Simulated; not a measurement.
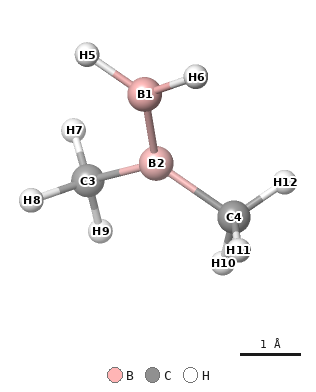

Starting structure of C2H8B2. The picture is a ball-and-stick view, seen from a free direction.

The run was meant to prepare an end point of a later path (torsion) calculation, from a guessed geometry; whether the relaxed structure still is that end point isn't judged here.

Method: RKS r2SCAN-D4/STO-3G.

The input:
```yaml
crystal:
  periodic: [false, false, false]
  atoms:
    - { symbol: B, position_ang: [-0.9871, 1.3747, -0.0959] }
    - { symbol: B, position_ang: [-0.0698, 0.072, -0.0102] }
    - { symbol: C, position_ang: [0.5744, -0.3046, 1.3682] }
    - { symbol: C, position_ang: [0.2501, -0.8031, -1.3116] }
    - { symbol: H, position_ang: [-1.22, 2.0789, 0.8318] }
    - { symbol: H, position_ang: [-1.5402, 1.7274, -1.1363] }
    - { symbol: H, position_ang: [-0.1569, -0.4799, 2.1443] }
    - { symbol: H, position_ang: [1.297, 0.5439, 1.7121] }
    - { symbol: H, position_ang: [1.2244, -1.2082, 1.3226] }
    - { symbol: H, position_ang: [0.97623, -1.63364, -0.92785] }
    - { symbol: H, position_ang: [0.80484, -0.22856, -2.0312] }
    - { symbol: H, position_ang: [-0.64593, -1.25738, -1.68357] }
basis:
  gaussian: { orbitals: STO-3G }
hamiltonian:
  xc: r2scan
  dispersion: d4
relax:
  f_tol: 0.015
  max_steps: 40
```

Run as
```bash
dft run input.yaml --threads 1 --pin off --max-ram 2048MiB --backend cpu --events-out ev --progress --plain --runs-dir out
```

Question: What does the optimiser find from here?

Answer: H5 moves most after the best rigid fit: 1.24 Å. Largest moves by element: H 1.24 Å, C 0.27 Å, B 0.06 Å. Some distances before and after: C3–H8 1.166 → 1.104 Å, B1–H6 1.230 → 1.177 Å, B1–B2 1.596 → 1.631 Å, C4–H12 1.071 → 1.104 Å. Among the angles between lasting bonds that change: H11–C4–H12 115.2° → 106.7°, B2–C4–H10 104.2° → 112.6°, B2–C4–H11 110.8° → 114.8°. Among other motions, groups turn about B1–B2 by about 85°, B2–C3 by about 35°, B2–C4 by about 30°. Over 12 geometry steps the energy falls by 117.6 kJ/mol. Largest force component: 3.9 eV/Å at the start, 0.011 eV/Å at the end.

The structure at the end:

```xyz
12

B    -1.0201    1.4094   -0.1248
B    -0.0451    0.1082    0.0032
C     0.4191   -0.4356    1.4172
C     0.4747   -0.6636   -1.2792
H    -0.5969    2.5075   -0.1558
H    -2.1912    1.3086   -0.1896
H    -0.2366   -0.1664    2.2551
H     1.4056    0.0139    1.6252
H     0.5685   -1.5243    1.4177
H     1.4477   -1.1468   -1.1152
H     0.5288   -0.0553   -2.1912
H    -0.2476   -1.4739   -1.4803
```

The end point in the same view:

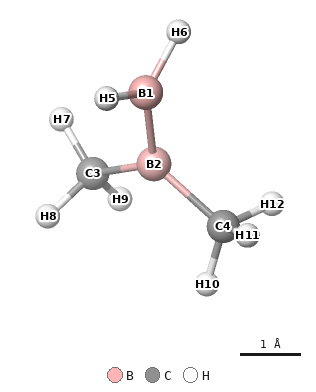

Limits of the set-up: STO-3G is a minimal basis, so the numbers are rough.

The r2SCAN-D4/STO-3G relaxation behind this (12 atoms in its input) took 24 s on one thread (processor not recorded). The program was a development build.
